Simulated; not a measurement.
## Electronic structure of BH$_{3}$O···H$_{2}$ in real space

```xyz
7

B     0.2121    0.4203   -0.8895
O     1.1049   -0.5788   -0.6570
H    -0.7523    0.1332   -1.5475
H     0.4014    1.5300   -0.4523
H    -1.2039   -0.8873    1.6952
H    -1.6261   -0.3296    1.9740
H     1.8639   -0.2879   -0.1230
```

Level of theory: RKS PBE/def2-TZVP.

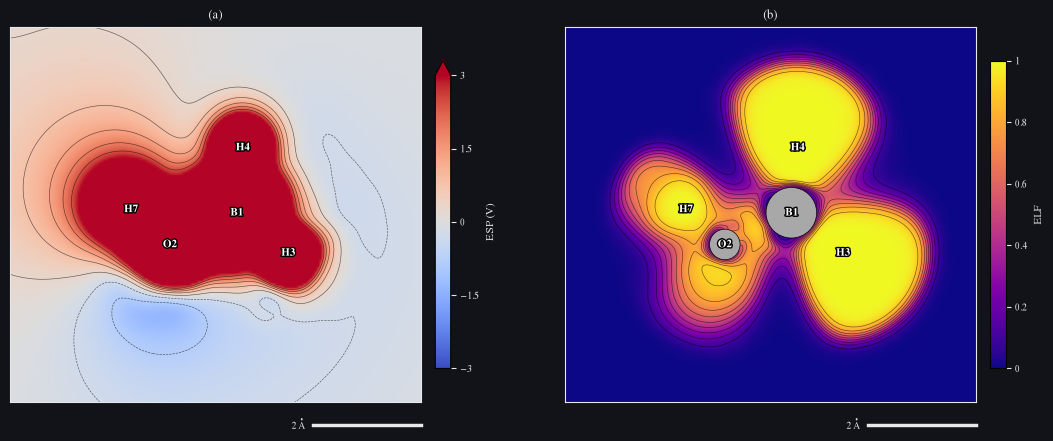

Figure 1. (a) molecular electrostatic potential; (b) electron localisation function on the plane of atoms O2, B1 and H3. Grey discs cover the atomic cores in the ELF map.

What does the map show?

- The plane passes through B, O and H nuclei.
- B–O (1.36 Å): the ELF peaks at about 0.90 between the atoms (a polar covalent bond).
- O–H (0.97 Å): the ELF climbs to about 1 towards the hydrogen, as it does in any bond to H (a covalent bond by its length).
- B–H (1.20 Å): the ELF climbs to about 1 towards the hydrogen (an ordinary covalent bond to hydrogen).
- The ELF also peaks beside O2, away from the bonds: lone-pair regions.
- Outside the dense part of the complex the potential is most negative (−1.4 V) near O2.

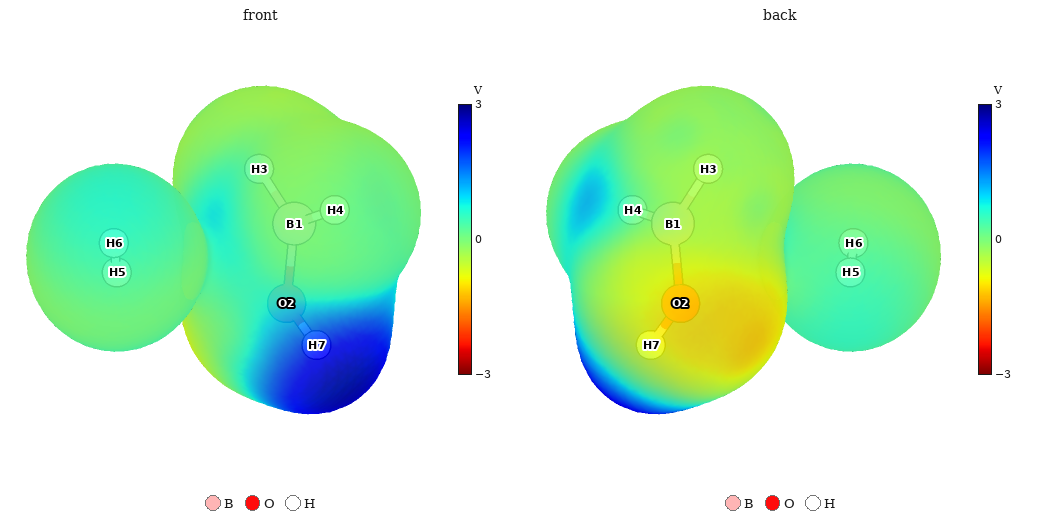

Figure 2. The electrostatic potential painted on the density surface at 0.002 e/bohr³, seen from the front and from behind; red is negative and blue positive.

Which sites attract a positive test charge, and which a negative one?

A positive charge is drawn to the negative regions and a negative charge to the positive ones. The most negative region (about −1.2 V) lies over O2, the most positive (about +2.8 V) over H7. O2 is a likely acceptor of a hydrogen bond.

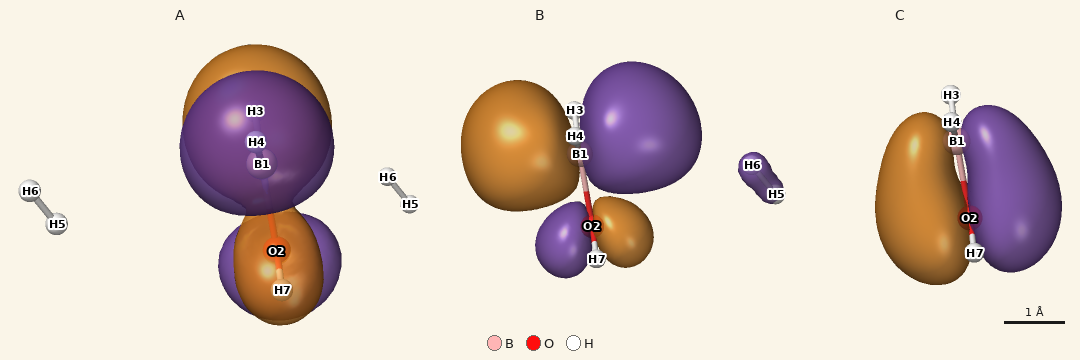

Figure 3. Three frontier orbitals at ±0.1 Å⁻³ᐟ² (orange and purple are the two phases), in no order.

Which picture is the HOMO−1, the HOMO and the LUMO?

C is the HOMO−1 (−9.00 eV). By Hirshfeld shares it lies mainly on O2 (about 75 %) and B1 (about 15 %); largely a lone pair of O2. A is the HOMO (−7.39 eV). Its weight (Hirshfeld) is mainly on B1 (about 30 %), O2 (about 25 %), H4 (about 25 %) and H3 (about 20 %). B is the LUMO (−1.44 eV). Its weight (Hirshfeld) is mainly on B1 (about 65 %), O2 (about 15 %), H4 (about 10 %) and H3 (about 10 %).

What is the HOMO–LUMO gap?

5.95 eV between the orbital energies.

The PBE/def2-TZVP relaxation behind this (7 atoms in its input) took 6 s of wall time on 2 threads of AMD EPYC 7R43 (Zen 3), with a peak memory of 0.14 GiB. The command was `dft run input.yaml --threads 2 --pin off --max-ram 3072MiB --backend cpu --events-out ev --progress --plain --runs-dir out`. The host was shared with other jobs. The program was a development build.
